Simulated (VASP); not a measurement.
# 1T-ZrS2 monolayer and its bilayer, part 2 of 6

Aim: relax 1T-ZrS2 monolayer, place its levels against the vacuum, then find how two sheets stack and bind.

VASP 6.6.1, plane waves and PAW; the level of theory is named at each step.

So far. Step 2 (Relaxing the monolayer): The run ended after 5 ionic steps, 0.040 eV below its first step, once forces and stress met EDIFFG = -0.015. Step 3 (A second relaxation): The start already met the threshold, so nothing moved.

## (4) Vacuum level and density of states

Level of this step: PBE with D3(BJ); plane waves and PAW (Zr_sv, S) (VASP).

A static run writes the electrostatic potential without exchange and correlation (LVHAR), which is flat in the vacuum and gives the level to count from. The dipole correction cancels the field that unlike faces would set up across the vacuum.

Contents of INCAR:

```
SYSTEM = ZrS2
PREC = Normal
ENCUT = 350
EDIFF = 1E-06
NELM = 120
ISMEAR = 0
SIGMA = 0.03
LREAL = .FALSE.
ALGO = Fast
GGA = PE
IVDW = 12
NBANDS = 18
LASPH = .TRUE.
LORBIT = 11
LWAVE = .FALSE.
LCHARG = .TRUE.
IDIPOL = 3
LDIPOL = .TRUE.
DIPOL = 0.5 0.5 0.5
LVHAR = .TRUE.
LVACPOTAV = .TRUE.
NEDOS = 1500
LELF = .TRUE.
```

Contents of POSCAR:

```
ZrS2
1.0
    3.6424902635      0.0000000000      0.0000000000
   -1.8212451317      3.1544891012      0.0000000000
    0.0000000000      0.0000000000     22.0000000000
Zr S
1 2
Direct
    0.0000000000      0.0000000000      0.5000000000
    0.3333333333      0.6666666667      0.4335309668
    0.6666666667      0.3333333333      0.5664690332
```

Contents of KPOINTS:

```
Automatic mesh
0
Gamma
9 9 1
0 0 0
```

Contents of KPOINTS_OPT:

```
Line mode
14
Line-mode
Reciprocal
  0.00000000   0.00000000   0.00000000 GAMMA
  0.50000000   0.00000000   0.00000000 M

  0.50000000   0.00000000   0.00000000 M
  0.33333333   0.33333333   0.00000000 K

  0.33333333   0.33333333   0.00000000 K
  0.00000000   0.00000000   0.00000000 GAMMA
```

The projector-augmented-wave data sets are Zr_sv and S (PBE family, release 64).

Started as:

```
> mpirun -np 4 vasp_std
```

Log:

```text
[banner, memory and clock lines left out]
running    4 mpi-ranks, on    1 nodes
 distrk:  each k-point on    4 cores,    1 groups
 distr:  one band on    1 cores,    4 groups

 POSCAR found type information on POSCAR ZrS
 POSCAR found :  2 types and       3 ions
 LDA part: xc-table for (Slater+PW92), standard interpolation
|                                                                             |
|           W    W    AA    RRRRR   N    N  II  N    N   GGGG   !!!           |
|           W    W   A  A   R    R  NN   N  II  NN   N  G    G  !!!           |
|           W    W  A    A  R    R  N N  N  II  N N  N  G       !!!           |
|           W WW W  AAAAAA  RRRRR   N  N N  II  N  N N  G  GGG   !            |
|           WW  WW  A    A  R   R   N   NN  II  N   NN  G    G                |
|           W    W  A    A  R    R  N    N  II  N    N   GGGG   !!!           |
|                                                                             |
|     The number of bands has been changed from the values supplied in        |
|     The orbitals not found in the WAVECAR file will be initialized with     |
|     random numbers, which is usually adequate. For correlated               |
|     calculations, however, you should redo the groundstate calculation.     |
|     I found NBANDS = 18. Now, NBANDS = 20.                                  |
|                                                                             |

 POSCAR, INCAR and KPOINTS ok, starting setup
 FFT: planning ... GRIDC
 FFT: planning ... GRID_SOFT
 FFT: planning ... GRID
 WAVECAR not read
 entering main loop
       N       E                     dE             d eps       ncg     rms          rms(c)
DAV:   1     0.123444195075E+03    0.12344E+03   -0.91256E+03   624   0.675E+02
DAV:   2    -0.882625774742E+01   -0.13227E+03   -0.12894E+03   644   0.187E+02
DAV:   3    -0.232479491195E+02   -0.14422E+02   -0.14365E+02   860   0.511E+01
DAV:   4    -0.235306757362E+02   -0.28273E+00   -0.28193E+00   668   0.748E+00
DAV:   5    -0.235435345378E+02   -0.12859E-01   -0.12853E-01   768   0.126E+00    0.162E+01
RMM:   6    -0.214490643511E+02    0.20945E+01   -0.36335E+00   574   0.928E+00    0.790E+00
RMM:   7    -0.214137195519E+02    0.35345E-01   -0.12798E+00   653   0.487E+00    0.331E+00
RMM:   8    -0.214261439890E+02   -0.12424E-01   -0.27066E-01   687   0.282E+00    0.645E-01
RMM:   9    -0.214206943434E+02    0.54496E-02   -0.11064E-01   741   0.148E+00    0.570E-01
RMM:  10    -0.214180970194E+02    0.25973E-02   -0.29624E-02   712   0.860E-01    0.256E-01
RMM:  11    -0.214205670424E+02   -0.24700E-02   -0.16044E-02   772   0.540E-01    0.407E-01
RMM:  12    -0.214192233948E+02    0.13436E-02   -0.71130E-03   701   0.467E-01    0.247E-02
RMM:  13    -0.214196438400E+02   -0.42045E-03   -0.30288E-03   810   0.236E-01    0.360E-02
RMM:  14    -0.214201516419E+02   -0.50780E-03   -0.12148E-03   806   0.132E-01    0.492E-02
RMM:  15    -0.214202485570E+02   -0.96915E-04   -0.51231E-04   858   0.728E-02    0.309E-02
RMM:  16    -0.214202906241E+02   -0.42067E-04   -0.20133E-04   827   0.464E-02    0.321E-02
RMM:  17    -0.214202979481E+02   -0.73240E-05   -0.90406E-05   733   0.297E-02    0.377E-02
RMM:  18    -0.214204529288E+02   -0.15498E-03   -0.37776E-05   755   0.256E-02    0.962E-03
RMM:  19    -0.214204935084E+02   -0.40580E-04   -0.19651E-05   773   0.204E-02    0.163E-02
RMM:  20    -0.214205089347E+02   -0.15426E-04   -0.10198E-05   647   0.123E-02    0.768E-03
RMM:  21    -0.214205279948E+02   -0.19060E-04   -0.53241E-06   608   0.983E-03    0.466E-03
RMM:  22    -0.214205317935E+02   -0.37987E-05   -0.18751E-06   520   0.620E-03    0.294E-03
WARNING in EDDRMM: call to ZHEGV failed, returncode =   6  3      2
RMM:  23    -0.214205338059E+02   -0.20124E-05   -0.19235E-06   491   0.529E-03    0.160E-03
RMM:  24    -0.214205342283E+02   -0.42243E-06   -0.88245E-07   445   0.410E-03
|                                                                             |
|           W    W    AA    RRRRR   N    N  II  N    N   GGGG   !!!           |
|           W    W   A  A   R    R  NN   N  II  NN   N  G    G  !!!           |
|           W    W  A    A  R    R  N N  N  II  N N  N  G       !!!           |
|           W WW W  AAAAAA  RRRRR   N  N N  II  N  N N  G  GGG   !            |
|           WW  WW  A    A  R   R   N   NN  II  N   NN  G    G                |
|           W    W  A    A  R    R  N    N  II  N    N   GGGG   !!!           |
|                                                                             |
|     Did not find any points to average over, which means that no vacuum     |
|     field-free region was found. Please increase the size of  your cell     |
|     in the dimension of the dipole correction to obtain accurate            |
|     workfunction values.                                                    |
|                                                                             |

   1 F= -.22159943E+02 E0= -.22159943E+02  d E =-.901365E-12
 Start KPOINTS_OPT (optional k-point list driver)
k-point batch [1-12\42]
       N       E                     dE             ncg
DAV:   1    -0.321722151275E+04   -0.60849E+04      632
DAV:   2    -0.475186924554E+04   -0.15346E+04      652
DAV:   3    -0.493913464582E+04   -0.18727E+03      844
DAV:   4    -0.494289802084E+04   -0.37634E+01      668
DAV:   5    -0.494304673229E+04   -0.14871E+00      752
DAV:   6    -0.494304858292E+04   -0.18506E-02      668
DAV:   7    -0.494304864821E+04   -0.65294E-04      756
DAV:   8    -0.494304864885E+04   -0.64378E-06      616
[...]
k-point batch [37-42\42]
       N       E                     dE             ncg
DAV:   1     0.161442033584E+04   -0.19372E+04      288
DAV:   2     0.717302376387E+03   -0.89712E+03      340
DAV:   3     0.612641606565E+03   -0.10466E+03      408
DAV:   4     0.609919532473E+03   -0.27221E+01      328
DAV:   5     0.609806297544E+03   -0.11323E+00      364
DAV:   6     0.609805165171E+03   -0.11324E-02      344
DAV:   7     0.609805130013E+03   -0.35159E-04      380
DAV:   8     0.609805129433E+03   -0.57969E-06      344
```

Run time: 23 s. Hardware: 4 MPI ranks of AMD EPYC 7R43, shared host; peak memory 0.48 GiB; 82 s of CPU time.

Parts of OUTCAR (step 4):

```text
The static configuration has the point symmetry D_3d.

 Found     12 irreducible k-points:

   k-points           NKPTS =     12   k-points in BZ     NKDIM =     12   number of bands    NBANDS=     20

   NELECT =      24.0000    total number of electrons

 E-fermi :  -3.3076

 k-point     1 :       0.0000    0.0000    0.0000
  band No.  band energies     occupation
    ...
      8      -6.0509      2.00000
      9      -6.0509      2.00000
     10      -4.3454      2.00000
     11      -3.4416      2.00000
     12      -3.4416      2.00000
     13      -1.7593      0.00000
     14      -1.7593      0.00000
     15      -0.8919      0.00000
     16       1.7772      0.00000
     17       1.7774      0.00000
    ...

 k-point     2 :       0.1111   -0.0000    0.0000
  band No.  band energies     occupation
    ...
      8      -6.3090      2.00000
      9      -5.9775      2.00000
     10      -4.2168      2.00000
     11      -4.0675      2.00000
     12      -3.7697      2.00000
     13      -1.6939      0.00000
     14      -1.3525      0.00000
     15      -0.7104      0.00000
     16       1.2616      0.00000
     17       1.7077      0.00000
    ...

 Edisp (eV)   -0.73941

  Total       0.00484     0.00484    -0.11092     0.00000    -0.00000    -0.00000
  in kB       0.03069     0.03069    -0.70305     0.00000    -0.00000    -0.00000
  external pressure =       -0.21 kB  Pullay stress =        0.00 kB

 POSITION                                       TOTAL-FORCE (eV/Angst)
 -----------------------------------------------------------------------------------
      0.00000      0.00000     11.00000        -0.000000      0.000000      0.000000
     -0.00000      2.10299      9.53768        -0.000000      0.000000     -0.004432
      1.82125      1.05150     12.46232         0.000000     -0.000000      0.004432
 -----------------------------------------------------------------------------------
    total drift:                                0.000000      0.000000      0.000000

  FREE ENERGIE OF THE ION-ELECTRON SYSTEM (eV)
  ---------------------------------------------------
  free  energy   TOTEN  =       -22.1599425159 eV

  energy  without entropy=      -22.1599425159  energy(sigma->0) =      -22.15994252

 vacuum level on the upper side and lower side of the slab         2.938         2.938

[... 9 parts as in an earlier step ...]

[... 5 further parts left out ...]
```

This step gave:

* electronic cycles: 24
* Fermi energy: -3.308 eV
* least gap on mesh and path: 1.079 eV
* least direct gap on mesh and path: 1.682 eV
* vacuum levels: 2.938, 2.938 eV
* ionisation potentials of the upper and lower face: 6.380, 6.380 eV
* electron affinities of the upper and lower face: 5.301, 5.301 eV

Electronic bands along the path, in eV, zero at the valence-band top; v1 is the highest filled band, c1 the lowest empty one:

| point | v4 | v3 | v2 | v1 | c1 | c2 | c3 | c4 |
| --- | --- | --- | --- | --- | --- | --- | --- | --- |
| Γ | -2.61 | -0.90 | 0.00 | 0.00 | 1.68 | 1.68 | 2.55 | 5.22 |
| M | -2.42 | -2.32 | -1.20 | -0.92 | 1.08 | 3.46 | 3.79 | 5.62 |
| K | -3.12 | -1.87 | -1.87 | -1.60 | 2.45 | 3.17 | 3.17 | 5.36 |
| Γ | -2.61 | -0.90 | 0.00 | 0.00 | 1.68 | 1.68 | 2.55 | 5.22 |

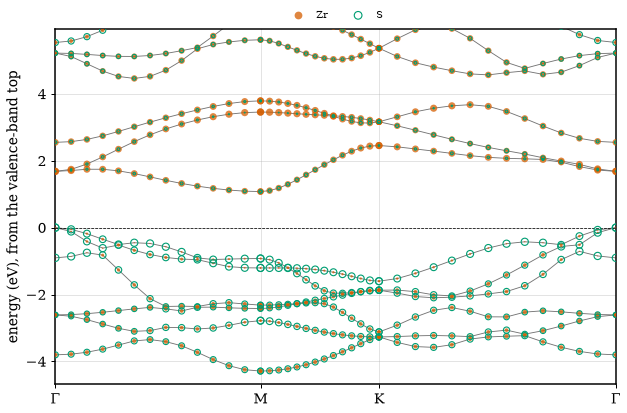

Electronic bands along the path; dots are coloured as in the legend, and their area grows with the weight.

Zero at the Fermi level. The planar average of the electrostatic potential by height:

| height (Å) | planar average of the electrostatic potential (eV) |
| --- | --- |
| 0 | 6.25 |
| 1 | 6.25 |
| 2 | 6.25 |
| 3 | 6.25 |
| 4 | 6.25 |
| 5 | 6.25 |
| 6 | 6.24 |
| 7 | 6.23 |
| 8 | 5.94 |
| 9 | -1.43 |
| 10 | -7.24 |
| 11 | -13.9 |
| 12 | -7.24 |
| 13 | -1.43 |
| 14 | 5.94 |
| 15 | 6.23 |
| 16 | 6.24 |
| 17 | 6.25 |
| 18 | 6.25 |
| 19 | 6.25 |
| 20 | 6.25 |
| 21 | 6.25 |

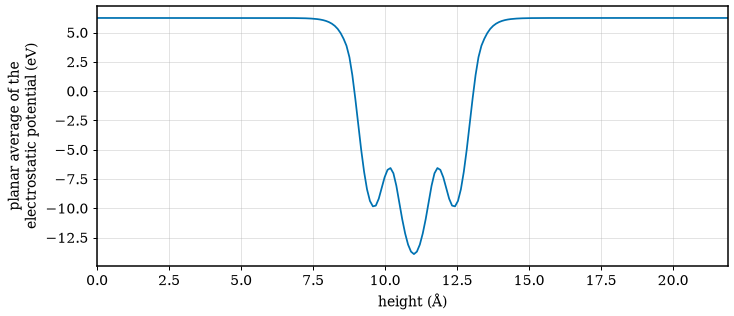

Planar average of the electrostatic potential, plotted against height.

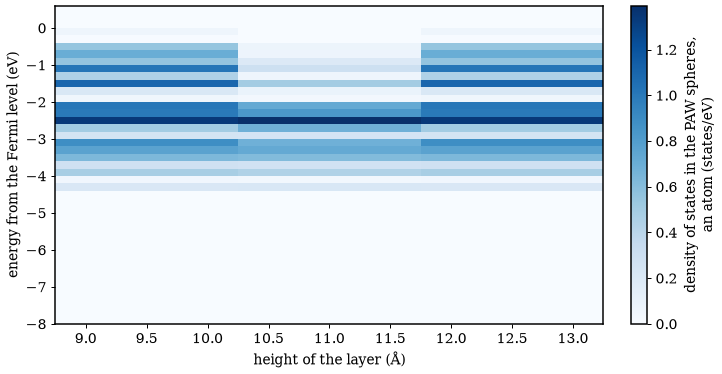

Density of states in the PAW spheres, an atom over height of the layer and energy from the Fermi level.

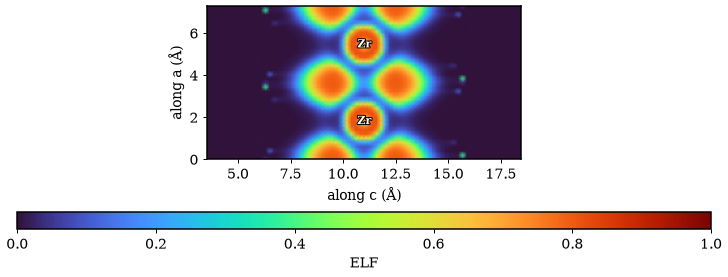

ELF in the ca plane at fractional y = 0.000, with atoms of Zr within 0.2 Å of it. It is the smooth field of the valence electrons, not physical close to the nuclei. The map starts off the cell's origin, so that atoms lie inside it. The far vacuum is left out of the map.

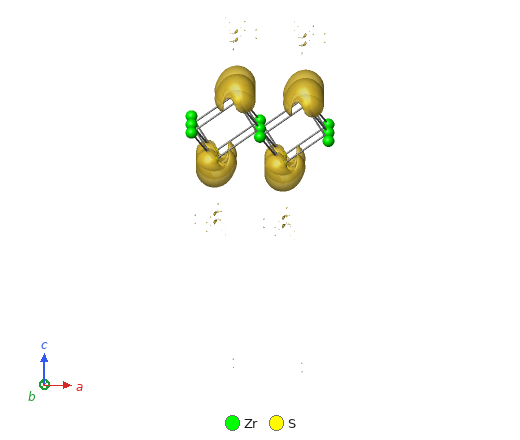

Surface of ELF = 0.85. 2×2×1 cells are drawn.

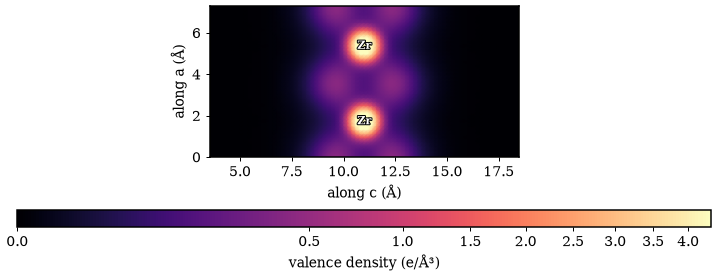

Valence density in the ca plane at fractional y = 0.000, with atoms of Zr within 0.2 Å of it. It is the smooth field of the valence electrons, not physical close to the nuclei. The map starts off the cell's origin, so that atoms lie inside it. The colour scale is stretched toward low values. The far vacuum is left out of the map.

The map of layer states is cut here 0.5 eV above the Fermi level, so it leaves out the states above that.

The vacuum level lies 6.38 eV above the highest filled level at the upper face; both faces agree, as the slab has next to no dipole.

The program found no field-free point at its default tolerance, but its printed level agrees with the flat part of the planar average.

## (5) The slab in a field, field -0.1

A field across the slab, with the atoms held, gives the electronic response: the dipole changes linearly with the field, and the energy has a linear term from the slab's own dipole and a quadratic one from its polarisability.

Edit INCAR of step 4 so:

```diff
@@ -15,3 +15,4 @@
 LWAVE = .FALSE.
-LCHARG = .TRUE.
+LCHARG = .FALSE.
+KPAR = 4
 IDIPOL = 3
@@ -19,5 +20,2 @@
 DIPOL = 0.5 0.5 0.5
-LVHAR = .TRUE.
-LVACPOTAV = .TRUE.
-NEDOS = 1500
-LELF = .TRUE.
+EFIELD = -0.1
```

POSCAR is that of step 4.

KPOINTS is that of step 4.

Started as:

```
> mpirun -np 4 vasp_std
```

Log:

```text
[... set-up lines as in an earlier step ...]
 entering main loop
       N       E                     dE             d eps       ncg     rms          rms(c)
DAV:   1     0.139212340235E+03    0.13921E+03   -0.91114E+03   544   0.750E+02
DAV:   2    -0.755136673854E+01   -0.14676E+03   -0.14427E+03   592   0.205E+02
DAV:   3    -0.231884345960E+02   -0.15637E+02   -0.15597E+02   780   0.598E+01
DAV:   4    -0.235323111974E+02   -0.34388E+00   -0.34331E+00   630   0.929E+00
DAV:   5    -0.235511915311E+02   -0.18880E-01   -0.18875E-01   680   0.153E+00    0.162E+01
RMM:   6    -0.214261517425E+02    0.21250E+01   -0.42862E+00   494   0.108E+01    0.778E+00
RMM:   7    -0.214245240638E+02    0.16277E-02   -0.17772E+00   597   0.605E+00    0.331E+00
RMM:   8    -0.214426952835E+02   -0.18171E-01   -0.39907E-01   588   0.380E+00    0.975E-01
RMM:   9    -0.214209903153E+02    0.21705E-01   -0.21123E-01   661   0.230E+00    0.696E-01
RMM:  10    -0.214180701776E+02    0.29201E-02   -0.52934E-02   672   0.121E+00    0.340E-01
RMM:  11    -0.214210460286E+02   -0.29759E-02   -0.29081E-02   773   0.670E-01    0.422E-01
RMM:  12    -0.214204003598E+02    0.64567E-03   -0.10487E-02   663   0.583E-01    0.612E-02
RMM:  13    -0.214209454245E+02   -0.54506E-03   -0.54481E-03   747   0.335E-01    0.707E-02
RMM:  14    -0.214213014024E+02   -0.35598E-03   -0.23495E-03   742   0.190E-01    0.506E-02
RMM:  15    -0.214215605496E+02   -0.25915E-03   -0.87394E-04   783   0.125E-01    0.219E-02
RMM:  16    -0.214217509268E+02   -0.19038E-03   -0.39972E-04   745   0.991E-02    0.291E-02
RMM:  17    -0.214218964139E+02   -0.14549E-03   -0.27913E-04   707   0.759E-02    0.211E-02
RMM:  18    -0.214219796298E+02   -0.83216E-04   -0.11509E-04   729   0.510E-02    0.110E-02
RMM:  19    -0.214220026962E+02   -0.23066E-04   -0.71936E-05   725   0.339E-02    0.537E-03
RMM:  20    -0.214220087815E+02   -0.60852E-05   -0.31152E-05   645   0.234E-02    0.281E-03
RMM:  21    -0.214220266694E+02   -0.17888E-04   -0.17116E-05   625   0.168E-02    0.505E-03
WARNING in EDDRMM: call to ZHEGV failed, returncode =   6  3     14
RMM:  22    -0.214220359171E+02   -0.92477E-05   -0.64146E-06   571   0.121E-02    0.214E-03
RMM:  23    -0.214220388599E+02   -0.29428E-05   -0.30357E-06   515   0.936E-03    0.940E-04
RMM:  24    -0.214220391929E+02   -0.33303E-06   -0.27041E-06   456   0.759E-03
   1 F= -.22161447E+02 E0= -.22161447E+02  d E =-.131434E-45
```

It took 13 s on 4 MPI ranks; peak memory 0.67 GiB.

Parts of OUTCAR (step 5):

```text
   NELECT =      24.0000    total number of electrons

 dipolmoment           0.000000      0.000000     -0.030082 electrons x Angstroem

 E-fermi :  -3.1453

 k-point     1 :       0.0000    0.0000    0.0000
  band No.  band energies     occupation
    ...
      8      -6.0514      2.00000
      9      -6.0514      2.00000
     10      -4.3459      2.00000
     11      -3.4421      2.00000
     12      -3.4421      2.00000
     13      -1.7598      0.00000
     14      -1.7597      0.00000
     15      -0.8925      0.00000
     16       2.0189      0.00000
     17       2.4974      0.00000
    ...

 Edisp (eV)   -0.73941

  Total       0.00665     0.00665    -0.11209     0.00000     0.00000     0.00000
  in kB       0.04216     0.04216    -0.71041     0.00000     0.00000     0.00000
  external pressure =       -0.21 kB  Pullay stress =        0.00 kB

 POSITION                                       TOTAL-FORCE (eV/Angst)
 -----------------------------------------------------------------------------------
      0.00000      0.00000     11.00000        -0.000000      0.000000      0.040347
     -0.00000      2.10299      9.53768         0.000000      0.000000     -0.024801
      1.82125      1.05150     12.46232        -0.000000      0.000000     -0.015546
 -----------------------------------------------------------------------------------
    total drift:                               -0.000000     -0.000000     -0.000699

  FREE ENERGIE OF THE ION-ELECTRON SYSTEM (eV)
  ---------------------------------------------------
  free  energy   TOTEN  =       -22.1614474805 eV

  energy  without entropy=      -22.1614474805  energy(sigma->0) =      -22.16144748

 vacuum level on the upper side and lower side of the slab         3.713         2.086

[... 8 parts as in an earlier step ...]

[... 9 further parts left out ...]
```

Numbers from this step:

| Property | Result |
| --- | --- |
| Fermi energy | -3.145 eV |
| dipole moment | 0, 0, -0.03008 e·Å |

VASP counts the dipole in electrons times Å, so a positive number points the physical dipole along −c. A positive EFIELD is likewise a physical field along −c.

Energy at zero smearing: -22.16145 eV.

## (6) The slab in a field, field 0.1

Edit INCAR of step 5 so:

```diff
@@ -20,2 +20,2 @@
 DIPOL = 0.5 0.5 0.5
-EFIELD = -0.1
+EFIELD = 0.1
```

POSCAR is that of step 5.

KPOINTS is that of step 5.

Started as:

```
> mpirun -np 4 vasp_std
```

Log:

```text
[... set-up lines as in an earlier step ...]
 entering main loop
       N       E                     dE             d eps       ncg     rms          rms(c)
DAV:   1     0.139023088174E+03    0.13902E+03   -0.91103E+03   544   0.750E+02
DAV:   2    -0.735858770655E+01   -0.14638E+03   -0.14427E+03   584   0.205E+02
DAV:   3    -0.231854379589E+02   -0.15827E+02   -0.15784E+02   786   0.601E+01
DAV:   4    -0.235320180560E+02   -0.34658E+00   -0.34606E+00   618   0.940E+00
[...]
RMM:  22    -0.214220376790E+02   -0.45939E-05   -0.60974E-06   559   0.118E-02    0.274E-03
RMM:  23    -0.214220391973E+02   -0.15183E-05   -0.33834E-06   524   0.922E-03    0.163E-03
RMM:  24    -0.214220395507E+02   -0.35342E-06   -0.18701E-06   430   0.751E-03
   1 F= -.22161448E+02 E0= -.22161448E+02  d E =-.458358E-30
```

Wall time 13 s (4 MPI ranks); peak memory 0.69 GiB.

From OUTCAR (step 6):

```text
 Edisp (eV)   -0.73941

  Total       0.00647     0.00647    -0.11226     0.00000     0.00000    -0.00000
  in kB       0.04102     0.04102    -0.71149     0.00000     0.00000    -0.00000
  external pressure =       -0.21 kB  Pullay stress =        0.00 kB

 POSITION                                       TOTAL-FORCE (eV/Angst)
 -----------------------------------------------------------------------------------
      0.00000      0.00000     11.00000        -0.000000     -0.000000     -0.040290
     -0.00000      2.10299      9.53768        -0.000000      0.000000      0.015531
      1.82125      1.05150     12.46232         0.000000      0.000000      0.024759
 -----------------------------------------------------------------------------------
    total drift:                                0.000000      0.000000      0.000625

  FREE ENERGIE OF THE ION-ELECTRON SYSTEM (eV)
  ---------------------------------------------------
  free  energy   TOTEN  =       -22.1614478383 eV

  energy  without entropy=      -22.1614478383  energy(sigma->0) =      -22.16144784

[... 2 parts as in an earlier step ...]

[... 1 further part left out ...]
[key lines of the parts left out:]
E-fermi :  -3.2057
```

This step gave:

| Quantity | Value |
| --- | --- |
| Fermi energy | -3.206 eV |
| dipole moment | 0, 0, 0.03009 e·Å |

Energy at zero smearing: -22.16145 eV.

[end of part 2 of 6]

[Lines on the potential files, build, host, timing and source positions are cut from VASP's logs without a mark.]

[Logs are printed without paths, hosts, clocks, repeated set-up lines and the standing remarks that a program may print on its own settings, such as how far it seeks lower states.]

[Hosts, paths, dates, database ids (printed as entryN), source tags and the programs' standing remarks are cut or masked in the printed files.]

[Runs that stopped without an error message from VASP are left out.]

[In band tables of VASP the shares of atoms and orbitals are scaled to a sum of 1 inside the atoms' spheres.]
